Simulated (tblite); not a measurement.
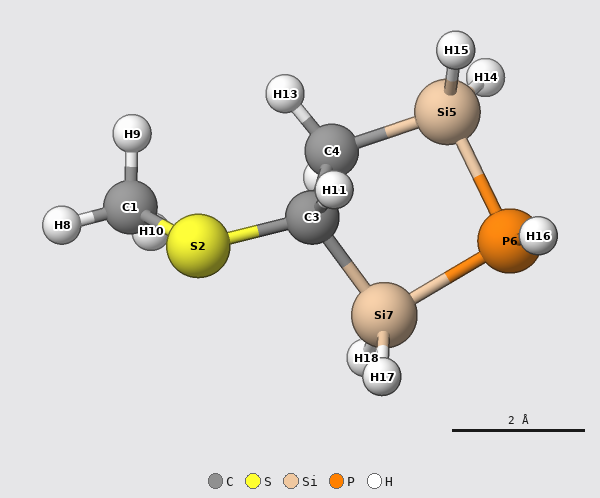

The starting structure (ball-and-stick view, seen at a tilt; atoms are numbered from 1 in the order of the input). Bond lengths as drawn: C–C 1.51 Å, C–H 1.10 to 1.13 Å, C–S 1.78 to 1.80 Å, C–Si 1.88 Å, H–P 1.47 Å, H–Si 1.45 to 1.48 Å and P–Si 2.22 to 2.23 Å.

## Geometry relaxation, with input and output: C3H11PSSi2 (part 1 of 3)

- system: C3H11PSSi2
- method: GFN2-xTB geometry optimisation, gas phase (tblite 0.8.0)

## The input
```
{"job": {"kind": "relax", "xc": "GFN2-xTB", "basis": "xTB"}, "charge": 0, "multiplicity": 1}
C     -2.875200    -0.836200     0.017600
S     -1.348000    -1.685800     0.376400
C      0.104300    -0.629200     0.399400
C     -0.192900     0.847200     0.376000
Si     1.401200     1.743200     0.801500
P      2.805500     0.529000    -0.431400
Si     1.286100    -0.984100    -1.016000
H     -3.695600    -1.577600     0.094600
H     -3.047900    -0.122100     0.864600
H     -2.862200    -0.320700    -0.956300
H      0.666800    -0.847200     1.325100
H     -0.601500     1.186100    -0.589700
H     -0.979100     1.082800     1.154600
H      1.390400     3.127900     0.265200
H      1.722600     1.699700     2.218700
H      3.678700    -0.161300     0.533300
H      1.829700    -2.351000    -0.918900
H      0.708200    -0.694300    -2.320600
```

The first line tells a small driver script what to run in tblite; the rest is the geometry in Å.

Hardware: 1 CPU thread, shared host.

Launched with:
```bash
OMP_NUM_THREADS=1 python <driver script> task.json out
```

## The program's output
```
step      E/eV     max force
  0    -577.37298    2.022
  1    -577.59593    1.171
  2    -577.69915    0.621
  3    -577.73682    0.695
  4    -577.78944    0.607
  5    -577.80952    0.401
  6    -577.82361    0.233
  7    -577.83481    0.299
  8    -577.84357    0.265
  9    -577.85104    0.283
 10    -577.85656    0.215
 11    -577.86059    0.132
 12    -577.86447    0.134
 13    -577.86838    0.182
 14    -577.87247    0.165
 15    -577.87632    0.157
 16    -577.87926    0.131
 17    -577.88149    0.102
 18    -577.88360    0.101
 19    -577.88593    0.123
 20    -577.88861    0.156
 21    -577.89159    0.142
 22    -577.89468    0.126
 23    -577.89768    0.114
 24    -577.90025    0.113
 25    -577.90227    0.105
 26    -577.90395    0.117
 27    -577.90560    0.140
 28    -577.90741    0.152
 29    -577.90944    0.143
 30    -577.91176    0.130
 31    -577.91448    0.141
 32    -577.91753    0.160
 33    -577.92056    0.154
 34    -577.92322    0.125
 35    -577.92539    0.118
 36    -577.92756    0.144
 37    -577.93015    0.164
 38    -577.93268    0.151
 39    -577.93465    0.125
 40    -577.93614    0.100
 41    -577.93739    0.084
 42    -577.93866    0.118
 43    -577.94001    0.103
 44    -577.94127    0.098
 45    -577.94247    0.085
 46    -577.94378    0.106
 47    -577.94526    0.138
 48    -577.94677    0.119
 49    -577.94818    0.087
 50    -577.94951    0.097
 51    -577.95101    0.090
 52    -577.95296    0.124
 53    -577.95547    0.138
 54    -577.95849    0.140
 55    -577.96210    0.199
 56    -577.96554    0.188
 57    -577.97027    0.229
 58    -577.97522    0.205
 59    -577.98338    0.153
 60    -577.98650    0.149
 61    -577.99037    0.104
 62    -577.99454    0.184
 63    -578.00044    0.231
 64    -578.00952    0.235
 65    -578.02099    0.159
 66    -578.02451    0.152
 67    -578.02952    0.154
 68    -578.03495    0.244
 69    -578.04006    0.345
 70    -578.04488    0.351
 71    -578.05060    0.190
 72    -578.05454    0.111
 73    -578.05676    0.108
 74    -578.05933    0.123
 75    -578.06109    0.133
 76    -578.06235    0.079
 77    -578.06328    0.072
 78    -578.06416    0.070
 79    -578.06504    0.068
 80    -578.06581    0.049
 81    -578.06637    0.052
 82    -578.06681    0.058
 83    -578.06726    0.062
 84    -578.06774    0.055
 85    -578.06818    0.044
 86    -578.06853    0.042
 87    -578.06881    0.036
 88    -578.06904    0.032
 89    -578.06923    0.031
 90    -578.06940    0.027
 91    -578.06956    0.027
 92    -578.06970    0.025
 93    -578.06980    0.020
 94    -578.06986    0.018
 95    -578.06993    0.019
 96    -578.07004    0.025
 97    -578.07015    0.026
 98    -578.07023    0.016
 99    -578.07026    0.016
100    -578.07029    0.015
101    -578.07034    0.014
102    -578.07039    0.016
103    -578.07044    0.013
104    -578.07047    0.016
105    -578.07051    0.018
106    -578.07057    0.021
107    -578.07067    0.024
108    -578.07077    0.024
109    -578.07085    0.028
110    -578.07092    0.028
111    -578.07100    0.029
112    -578.07114    0.038
113    -578.07130    0.035
114    -578.07142    0.025
115    -578.07150    0.022
116    -578.07155    0.021
117    -578.07163    0.023
118    -578.07174    0.026
119    -578.07187    0.027
120    -578.07198    0.024
121    -578.07209    0.023
122    -578.07218    0.021
123    -578.07223    0.016
124    -578.07228    0.016
125    -578.07231    0.016
126    -578.07237    0.018
127    -578.07244    0.027
128    -578.07257    0.035
129    -578.07268    0.032
130    -578.07276    0.016
131    -578.07281    0.015
132    -578.07285    0.020
133    -578.07289    0.019
134    -578.07292    0.014
135    -578.07293    0.005
```

## Trajectory as extended XYZ (Å, eV, eV/Å), 27 of the 136 frames kept, from step=0 to step=135
```
18
Properties=species:S:1:pos:R:3:forces:R:3 step=0 energy=-577.37298
C    -2.8752   -0.8362    0.0176   -0.8350   1.2390   0.7040
S    -1.3480   -1.6858    0.3764   -0.0960  -2.0030   0.2570
C     0.1043   -0.6292    0.3994    0.0510   0.7920   0.0730
C    -0.1929    0.8472    0.3760   -1.5290   0.5360   0.9100
Si    1.4012    1.7432    0.8015    0.6510   0.6370  -0.1880
P     2.8055    0.5290   -0.4314    1.6040  -0.0870   0.1920
Si    1.2861   -0.9841   -1.0160    0.8120  -0.8410  -0.1720
H    -3.6956   -1.5776    0.0946    0.7260   0.2910  -0.3290
H    -3.0479   -0.1221    0.8646    0.0130  -0.2380  -0.8750
H    -2.8622   -0.3207   -0.9563   -0.0920  -0.2900   0.4740
H     0.6668   -0.8472    1.3251   -0.5280  -0.1920  -0.0430
H    -0.6015    1.1861   -0.5897    0.0910  -0.2180   0.2650
H    -0.9791    1.0828    1.1546    0.5940  -0.1260  -0.7010
H     1.3904    3.1279    0.2652   -0.0090  -0.3390   0.1730
H     1.7226    1.6997    2.2187   -0.0680   0.0210   0.1840
H     3.6787   -0.1613    0.5333   -1.1580   0.5400  -0.7870
H     1.8297   -2.3510   -0.9189   -0.1690   0.2180  -0.0790
H     0.7082   -0.6943   -2.3206   -0.0580   0.0620  -0.0570
18
Properties=species:S:1:pos:R:3:forces:R:3 step=5 energy=-577.80952
C    -2.8662   -0.8168    0.0539   -0.0410   0.0520   0.0250
S    -1.3659   -1.7993    0.3845    0.1470   0.3630  -0.0860
C     0.0846   -0.6156    0.3902   -0.0380  -0.1440   0.0330
C    -0.2220    0.8711    0.4120   -0.1370  -0.2070   0.0590
Si    1.4536    1.7456    0.7793   -0.0770  -0.0570  -0.0770
P     2.9083    0.5637   -0.4847   -0.1380   0.1240  -0.2470
Si    1.3483   -0.9904   -1.0088   -0.0250  -0.0120   0.0840
H    -3.6552   -1.5619    0.0610   -0.0700  -0.0110   0.0510
H    -3.0532   -0.0832    0.8389    0.1330  -0.1250  -0.0730
H    -2.8578   -0.3373   -0.9211    0.2330  -0.0120   0.0100
H     0.5916   -0.8691    1.3275   -0.1730  -0.1190   0.0980
H    -0.6086    1.1753   -0.5647   -0.0250   0.0730   0.0840
H    -0.9928    1.1011    1.1560    0.2030   0.0370  -0.0590
H     1.3949    3.1194    0.2748    0.0450  -0.0220   0.0380
H     1.7133    1.7051    2.2267    0.0120  -0.0070  -0.1260
H     3.5710   -0.1375    0.5020   -0.1660  -0.0380   0.0880
H     1.8276   -2.3722   -0.9269   -0.0170   0.1160  -0.0220
H     0.7197   -0.6918   -2.3064    0.1350  -0.0120   0.1200
18
Properties=species:S:1:pos:R:3:forces:R:3 step=10 energy=-577.85656
C    -2.8624   -0.8136    0.0511    0.1190  -0.0190  -0.0330
S    -1.3596   -1.7874    0.3655   -0.0710  -0.1970  -0.0470
C     0.0796   -0.6286    0.4012   -0.0230  -0.0180   0.0660
C    -0.2253    0.8523    0.4182    0.0420   0.0870   0.0150
Si    1.4452    1.7334    0.7525    0.0620   0.0530  -0.0150
P     2.9035    0.5835   -0.5300   -0.1080   0.0170  -0.0050
Si    1.3570   -0.9864   -0.9863   -0.0610   0.0210   0.0030
H    -3.6565   -1.5551    0.0639   -0.0120   0.0650  -0.0360
H    -3.0282   -0.0846    0.8362    0.0350   0.0340   0.0420
H    -2.8063   -0.3380   -0.9204   -0.0110   0.0500  -0.0740
H     0.5382   -0.9030    1.3564    0.0330   0.0180   0.0560
H    -0.6205    1.1821   -0.5439   -0.0540  -0.0650  -0.0480
H    -0.9685    1.1126    1.1686   -0.0160  -0.0240   0.1360
H     1.4044    3.1149    0.2849   -0.0190   0.0740  -0.0300
H     1.7165    1.7017    2.1950    0.0440  -0.0470  -0.0580
H     3.4954   -0.1248    0.4951   -0.0050   0.0040   0.0480
H     1.8292   -2.3605   -0.9311    0.0650  -0.0710   0.0350
H     0.7496   -0.6923   -2.2829   -0.0210   0.0180  -0.0530
18
Properties=species:S:1:pos:R:3:forces:R:3 step=16 energy=-577.87926
C    -2.8344   -0.8085    0.0342   -0.0350   0.0090  -0.0260
S    -1.3606   -1.8237    0.3329   -0.0030   0.0280   0.0030
C     0.0669   -0.6437    0.4302    0.0830   0.0450  -0.0380
C    -0.2329    0.8444    0.4365    0.0300  -0.0070   0.0240
Si    1.4416    1.7540    0.7251   -0.0930  -0.0310  -0.0080
P     2.8723    0.5855   -0.5514    0.0650  -0.0830   0.0440
Si    1.3313   -0.9990   -0.9731    0.0760   0.0130  -0.0130
H    -3.6597   -1.5142    0.0440   -0.0050  -0.0090  -0.0540
H    -2.9791   -0.0883    0.8327    0.0740   0.0490  -0.0010
H    -2.7748   -0.3222   -0.9344    0.0180   0.0320   0.0050
H     0.5175   -0.9124    1.3925   -0.0090  -0.0110  -0.0330
H    -0.6503    1.1540   -0.5263   -0.0630  -0.0350   0.1090
H    -0.9460    1.1101    1.2166   -0.0430  -0.0120  -0.0090
H     1.3994    3.1466    0.2766   -0.0470  -0.0400  -0.0010
H     1.7458    1.6790    2.1582    0.0360   0.0220  -0.0170
H     3.4470   -0.1050    0.5014   -0.0020   0.0600  -0.0580
H     1.8524   -2.3613   -0.9166   -0.0210   0.0200   0.0200
H     0.7548   -0.6892   -2.2851   -0.0630  -0.0510   0.0510
18
Properties=species:S:1:pos:R:3:forces:R:3 step=21 energy=-577.89159
C    -2.8207   -0.7968    0.0177    0.0440   0.0550  -0.0150
S    -1.3561   -1.8304    0.3115    0.0300   0.0420  -0.0240
C     0.0762   -0.6485    0.4360   -0.0910  -0.0490   0.0380
C    -0.2406    0.8341    0.4611   -0.0930  -0.0420  -0.0200
Si    1.4251    1.7563    0.7067    0.0680  -0.0190  -0.0020
P     2.8686    0.5816   -0.5625    0.0270   0.1390  -0.0160
Si    1.3391   -1.0024   -0.9691   -0.0590  -0.0260   0.0400
H    -3.6617   -1.4865    0.0102    0.0650   0.0680   0.0440
H    -2.9241   -0.0755    0.8242   -0.0770  -0.0460  -0.0450
H    -2.7508   -0.2973   -0.9437    0.0280   0.0130  -0.0190
H     0.5099   -0.9238    1.4016    0.0570  -0.0570  -0.0070
H    -0.6988    1.1265   -0.4839   -0.0160   0.0700  -0.0580
H    -0.9481    1.0975    1.2492    0.0500  -0.0760   0.0530
H     1.3728    3.1504    0.2678   -0.0510  -0.0340  -0.0220
H     1.7790    1.6754    2.1279    0.0060   0.0380   0.0040
H     3.4327   -0.0828    0.5041    0.0550  -0.0240   0.0260
H     1.8609   -2.3617   -0.8974   -0.0080  -0.0140   0.0090
H     0.7278   -0.7098   -2.2675   -0.0360  -0.0400   0.0140
18
Properties=species:S:1:pos:R:3:forces:R:3 step=26 energy=-577.90395
C    -2.7947   -0.7719   -0.0067    0.0030  -0.0010   0.0060
S    -1.3509   -1.8314    0.2852   -0.0390  -0.0590   0.0020
C     0.0733   -0.6610    0.4464    0.0470  -0.0120  -0.0320
C    -0.2588    0.8172    0.4798    0.0830   0.0120   0.0390
Si    1.4125    1.7499    0.6928   -0.0130   0.0200   0.0340
P     2.8725    0.5988   -0.5711   -0.0900  -0.0690  -0.0290
Si    1.3381   -1.0051   -0.9557    0.0380   0.0210  -0.0250
H    -3.6458   -1.4448   -0.0117   -0.0110  -0.0220  -0.0300
H    -2.8969   -0.0656    0.8088   -0.0390   0.0690   0.0080
H    -2.7183   -0.2649   -0.9631    0.0230   0.0100  -0.0180
H     0.5190   -0.9504    1.4040   -0.0440   0.0100   0.0030
H    -0.7483    1.1195   -0.4505    0.0630  -0.0080   0.0620
H    -0.9390    1.0604    1.2971    0.0200  -0.0110   0.0270
H     1.3257    3.1398    0.2505   -0.0430  -0.0030  -0.0340
H     1.8123    1.6879    2.1025   -0.0350   0.0330   0.0180
H     3.4393   -0.0616    0.5031    0.0200   0.0140  -0.0390
H     1.8643   -2.3637   -0.8750    0.0000   0.0120   0.0070
H     0.6871   -0.7469   -2.2424    0.0150  -0.0150   0.0000
18
Properties=species:S:1:pos:R:3:forces:R:3 step=31 energy=-577.91448
C    -2.7731   -0.7438   -0.0281   -0.0630  -0.0070  -0.0260
S    -1.3574   -1.8420    0.2620   -0.0030   0.1180   0.0610
C     0.0779   -0.6835    0.4501   -0.0300   0.0270   0.0780
C    -0.2503    0.7940    0.5193   -0.0250  -0.0100   0.0180
Si    1.4030    1.7542    0.6917    0.0160  -0.0010  -0.0110
P     2.8454    0.6023   -0.5935    0.1000   0.0950   0.0270
Si    1.3400   -1.0129   -0.9512   -0.0900  -0.0830   0.0160
H    -3.6318   -1.4070   -0.0487   -0.0430   0.0100  -0.0560
H    -2.8889   -0.0329    0.7861    0.0510  -0.0470  -0.0390
H    -2.6720   -0.2340   -0.9827   -0.0090  -0.0210   0.0270
H     0.5071   -0.9803    1.4104    0.0310  -0.0810   0.0230
H    -0.7627    1.1141   -0.3901    0.0110   0.0000   0.0020
H    -0.9110    1.0155    1.3588    0.0120   0.0010   0.0150
H     1.2574    3.1290    0.2146   -0.0030  -0.0150  -0.0070
H     1.8269    1.7202    2.0925   -0.0010   0.0490   0.0480
H     3.4518   -0.0338    0.4770   -0.0210   0.0140  -0.0880
H     1.8713   -2.3638   -0.8504    0.0490  -0.0640  -0.0060
H     0.6577   -0.7891   -2.2236    0.0170   0.0150  -0.0810
18
Properties=species:S:1:pos:R:3:forces:R:3 step=36 energy=-577.92756
C    -2.7649   -0.7133   -0.0639    0.0260   0.0050  -0.0190
S    -1.3746   -1.8307    0.2612   -0.0200  -0.0720   0.0760
C     0.0817   -0.7061    0.4774    0.0030  -0.0460  -0.0150
C    -0.2371    0.7686    0.5794   -0.0180  -0.0070   0.0340
Si    1.3984    1.7610    0.6952    0.0450  -0.0130   0.0140
P     2.8199    0.6261   -0.6286   -0.1240  -0.0270  -0.0670
Si    1.3258   -1.0378   -0.9432    0.0680   0.0580  -0.0050
H    -3.6354   -1.3595   -0.1160   -0.0190   0.0420  -0.0180
H    -2.8710   -0.0030    0.7499   -0.0540  -0.0270   0.0010
H    -2.6190   -0.2005   -1.0083   -0.0410   0.0110  -0.0690
H     0.5008   -1.0458    1.4289    0.0480  -0.0010  -0.0130
H    -0.7712    1.1059   -0.3109   -0.0400  -0.0320   0.0180
H    -0.8720    0.9657    1.4433   -0.0260   0.0560   0.0110
H     1.1726    3.1082    0.1677    0.0430  -0.0100   0.0320
H     1.8393    1.7836    2.0943    0.0200   0.0480  -0.0350
H     3.4648    0.0011    0.4167    0.0450  -0.0360   0.0210
H     1.8957   -2.3801   -0.8245   -0.0210   0.0710  -0.0230
H     0.6373   -0.8370   -2.2246    0.0640  -0.0180   0.0590
18
Properties=species:S:1:pos:R:3:forces:R:3 step=42 energy=-577.93866
C    -2.7540   -0.6876   -0.1053   -0.0100  -0.0220   0.0020
S    -1.4003   -1.8333    0.2886   -0.0320   0.0010   0.0100
C     0.0791   -0.7363    0.5023    0.0010   0.0480   0.0210
C    -0.2315    0.7398    0.6412    0.0060   0.0290  -0.0110
Si    1.3960    1.7595    0.6983   -0.1150  -0.0020   0.0280
P     2.7801    0.6421   -0.6648    0.0730  -0.0390  -0.0140
Si    1.3204   -1.0457   -0.9283   -0.0270   0.0200   0.0150
H    -3.6426   -1.3053   -0.1847    0.0070  -0.0460  -0.0170
H    -2.8756    0.0155    0.7115   -0.0400   0.0580  -0.0200
H    -2.5809   -0.1750   -1.0475    0.0470  -0.0340   0.0080
H     0.5150   -1.1036    1.4363   -0.0140   0.0050   0.0040
H    -0.7954    1.0823   -0.2290   -0.0120  -0.0120   0.0090
H    -0.8453    0.9393    1.5209    0.0190  -0.0320   0.0190
H     1.1212    3.0857    0.1429    0.0420   0.0210   0.0150
H     1.8657    1.8583    2.0819    0.0500  -0.0060  -0.0080
H     3.4848    0.0269    0.3519    0.0050   0.0130  -0.0280
H     1.9141   -2.3724   -0.8104    0.0250  -0.0180   0.0090
H     0.6404   -0.8839   -2.2117   -0.0260   0.0160  -0.0440
18
Properties=species:S:1:pos:R:3:forces:R:3 step=47 energy=-577.94526
C    -2.7496   -0.6690   -0.1354    0.0100   0.0010  -0.0160
S    -1.4280   -1.8303    0.3147    0.0460   0.0410   0.0820
C     0.0719   -0.7533    0.5248    0.0180  -0.0290  -0.0250
C    -0.2333    0.7199    0.6937   -0.0120  -0.0180   0.0050
Si    1.3767    1.7594    0.7007    0.1270   0.0010  -0.0540
P     2.7542    0.6529   -0.6937   -0.0380   0.0270   0.0250
Si    1.3077   -1.0498   -0.9177   -0.0060  -0.0370  -0.0290
H    -3.6393   -1.2808   -0.2490    0.0120   0.0030  -0.0060
H    -2.8985    0.0552    0.6616   -0.0230  -0.0470  -0.0400
H    -2.5205   -0.1736   -1.0744   -0.0070  -0.0240  -0.0300
H     0.5141   -1.1436    1.4459   -0.0180   0.0010   0.0150
H    -0.8288    1.0593   -0.1547   -0.0310   0.0680   0.0050
H    -0.8161    0.9008    1.5974   -0.0200  -0.0070   0.0180
H     1.0977    3.0779    0.1315   -0.0110   0.0310  -0.0060
H     1.9116    1.9104    2.0548    0.0140  -0.0520   0.0200
H     3.5057    0.0507    0.2952   -0.0160   0.0070   0.0050
H     1.9351   -2.3637   -0.7923   -0.0190   0.0190   0.0110
H     0.6306   -0.9162   -2.2091   -0.0250   0.0150   0.0190
18
Properties=species:S:1:pos:R:3:forces:R:3 step=52 energy=-577.95296
C    -2.7593   -0.6841   -0.1457    0.0060  -0.0200  -0.0330
S    -1.4394   -1.8127    0.3926   -0.0670  -0.0150  -0.0090
C     0.0701   -0.7474    0.5269   -0.0320   0.0550   0.0360
C    -0.2331    0.7287    0.7013    0.0250   0.0650   0.0160
Si    1.3945    1.7612    0.7009   -0.0870   0.0220   0.0850
P     2.7475    0.6516   -0.6988   -0.0010  -0.0300  -0.0940
Si    1.2944   -1.0493   -0.9259    0.0170   0.0490   0.0230
H    -3.6372   -1.3103   -0.2704    0.0190  -0.0340  -0.0160
H    -2.9567    0.0597    0.6213    0.0350  -0.0010  -0.0260
H    -2.5063   -0.2170   -1.0931    0.0180  -0.0200  -0.0060
H     0.5161   -1.1368    1.4478    0.0730   0.0440  -0.0250
H    -0.8423    1.0780   -0.1374    0.0560   0.0070   0.0490
H    -0.8162    0.8957    1.6105    0.0670   0.0240  -0.0240
H     1.1351    3.0948    0.1486   -0.0170  -0.0430   0.0040
H     1.9430    1.8974    2.0551   -0.0190  -0.0640  -0.0340
H     3.5165    0.0478    0.2737   -0.0270  -0.0050   0.0280
H     1.9370   -2.3530   -0.7924   -0.0310  -0.0210  -0.0070
H     0.6274   -0.8981   -2.2209   -0.0350  -0.0130   0.0330
18
Properties=species:S:1:pos:R:3:forces:R:3 step=57 energy=-577.97027
C    -2.7290   -0.6789   -0.2398    0.0200  -0.0170   0.0490
S    -1.4898   -1.7793    0.5020    0.1660   0.0230  -0.0060
C     0.0524   -0.7501    0.5720    0.0680  -0.0050  -0.0170
C    -0.2194    0.7254    0.8029   -0.0490  -0.0640   0.0520
Si    1.3842    1.7723    0.6918    0.0950  -0.1050  -0.1140
P     2.6847    0.6687   -0.7830   -0.0340   0.0440   0.1600
Si    1.2551   -1.0520   -0.9031   -0.0910  -0.0410  -0.0110
H    -3.6005   -1.3052   -0.4067    0.0390   0.0070  -0.0830
H    -2.9865    0.1033    0.4694    0.0030   0.0440  -0.0530
H    -2.3659   -0.2640   -1.1764   -0.0350  -0.0660   0.0080
H     0.5344   -1.1591    1.4659    0.0040  -0.0130   0.0000
H    -0.9055    1.1040    0.0473   -0.0130   0.0170  -0.1410
H    -0.7281    0.8392    1.7574    0.0030   0.1550   0.1680
H     1.0872    3.0940    0.1367   -0.0230   0.0020   0.0510
H     2.0516    1.8621    1.9891   -0.0160   0.0320   0.0630
H     3.4867    0.1061    0.1942   -0.0310  -0.0030  -0.0930
H     1.9359   -2.3375   -0.7487   -0.0750   0.0210  -0.0230
H     0.5436   -0.9425   -2.1769   -0.0320  -0.0340  -0.0130
```

Time and hardware: the GFN2-xTB geometry optimisation behind this (18 atoms in its input) needed 4.2 s (wall time) on one thread of Intel Xeon at 2.5 GHz, with a peak memory of 0.18 GiB. The machine was shared with other jobs, which can slow a run.
